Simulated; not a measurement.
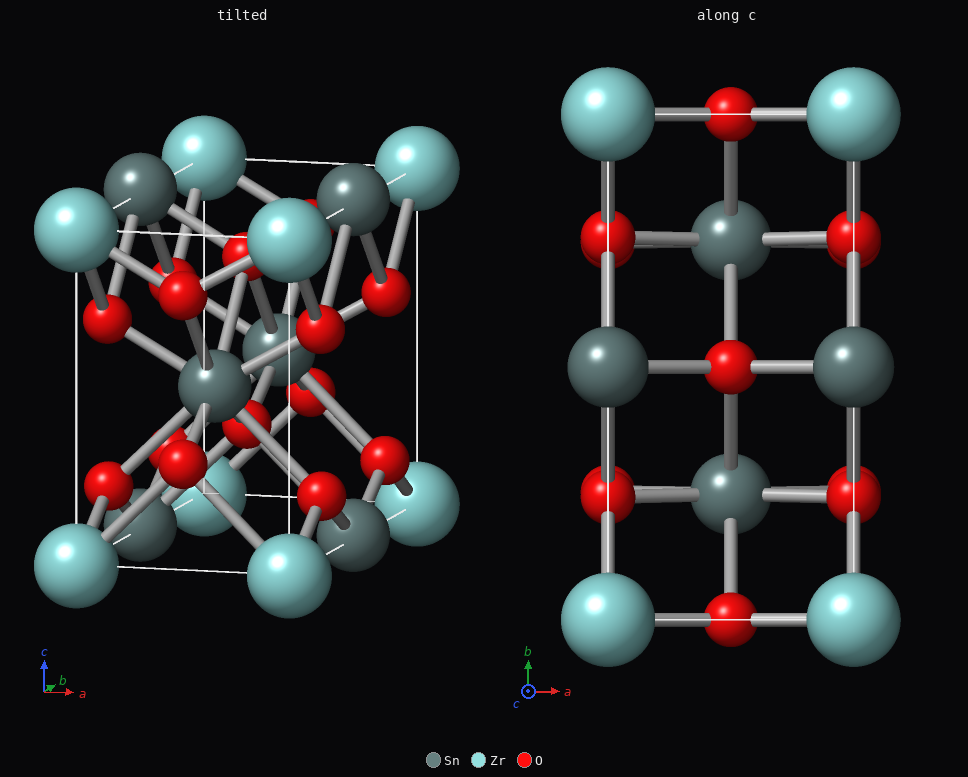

Shown here is a ball-and-stick view of the crystal, taken slightly off an axis and along the c axis. The lines enclose the conventional unit cell; boundary atoms appear with their images.

ZrSn$_{3}$O$_{8}$, space group Pmm2 (No. 25), a = 3.516 Å, b = 7.236 Å, c = 5.395 Å, α = 90.00°, β = 90.00°, γ = 90.00°. The structure was taken from a structure type filled with these elements by a generator (whether the compound takes this form wasn't checked). Earlier steps of the study, as a rule a relaxation of our own, may have changed the cell and positions, so they can lie some per cent off the listed ones. It was the input of a calculation with the program.

This one geometry was computed with an electronic-structure code (DFT, plane waves, PAW) at five levels of theory: r2SCAN, PBE0, HSE06, PBE with spin-orbit coupling and PBE. It was relaxed beforehand with r2SCAN.

Which level gives the highest pressure at this volume, and what does that say about its equilibrium volume?

Answer. Highest: PBE with spin-orbit coupling (7.1 GPa) and PBE (7.1 GPa), which points to the largest equilibrium volume. Lowest, with the smallest volume: PBE0 (-2.3 GPa) and HSE06 (-2.2 GPa). Levels within 0.5 GPa of each other can't be told apart.

How does the band gap change with the level of theory?

Answer. PBE: a gap of 1.82 eV, indirect; PBE with spin-orbit coupling: a gap of 1.83 eV, indirect; r2SCAN: a gap of 2.40 eV, indirect; HSE06: a gap of 3.28 eV, indirect; PBE0: a gap of 4.00 eV, indirect.

Collect the results in a table.

Answer.
| level | cutoff (eV) | k-mesh of the run's cell | gap (eV) | pressure (GPa) |
| --- | --- | --- | --- | --- |
| r2SCAN | 500 | 8×4×6 | 2.40 | 0.0 |
| PBE0 | 420 | 4×2×4 | 4.00 | -2.3 |
| HSE06 | 420 | 4×2×4 | 3.28 | -2.2 |
| PBE with spin-orbit coupling | 420 | 8×4×6 | 1.83 | 7.1 |
| PBE | 420 | 8×4×6 | 1.82 | 7.1 |

Gaps are taken on the k-mesh, the band path or extra points of each run.

Timing: 5 timed runs behind this (inputs of 12 atoms) needed 5.2 to 53 s of wall time each (median 11 s), on one NVIDIA H100 GPU, with 2 threads of AMD EPYC 7R13 (Zen 3). Among them: PBE band structure, 5.2 s; r2SCAN single point, 11 s; HSE06 single point, 43 s; PBE0 single point, 53 s. This isn't a like-for-like benchmark. The hosts were shared, and the program was a development build.
